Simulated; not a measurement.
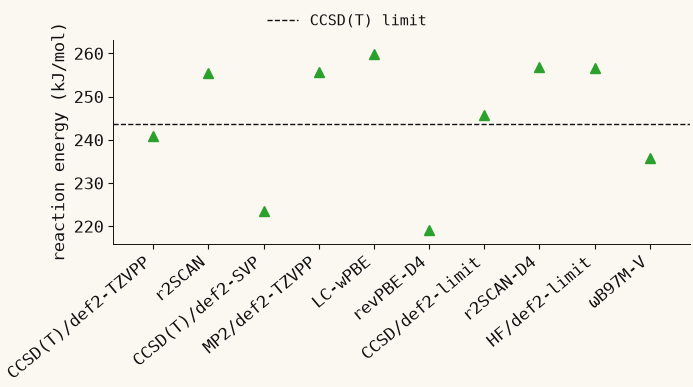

Electronic reaction energy of SiH₃O₂Br (O[SiH](O)Br) → H₂O (O) + SiHOBr (O[Si]Br) [singlet] (SMILES in brackets) at several levels (functionals in def2-TZVPP unless a basis is named), isolated molecules at PBE0-D4 triple-zeta geometries, minima by their frequencies, no zero-point or thermal terms. The line is frozen-core CCSD(T) at the basis limit (MP2 extrapolated from triple and quadruple zeta, plus CCSD(T) less MP2 in a smaller set). No dispersion term is added to r2SCAN and LC-wPBE. The distance of CCSD(T)/def2-TZVPP, CCSD(T)/def2-SVP and MP2/def2-TZVPP to the limit includes basis error.

Which level comes closest to the line (CCSD(T) limit), and which misses most?

Answer. Closest CCSD/def2-limit (245.8 kJ/mol), against 243.6 kJ/mol; farthest revPBE-D4 (219.1 kJ/mol).

Give the values.

Answer.
```
             level  kJ/mol  less CCSD(T) limit
CCSD(T)/def2-TZVPP   241.0                −2.6
            r2SCAN   255.5                11.9
  CCSD(T)/def2-SVP   223.6               −20.0
    MP2/def2-TZVPP   255.6                12.0
           LC-wPBE   259.8                16.2
         revPBE-D4   219.1               −24.5
   CCSD/def2-limit   245.8                 2.2
         r2SCAN-D4   257.0                13.3
     HF/def2-limit   256.7                13.1
           ωB97M-V   235.7                −7.9
     CCSD(T) limit   243.6                 0.0
```

Caveats: no scalar relativity up to krypton; outer-core shells are correlated without core-valence functions, which makes the correlated values less sure.
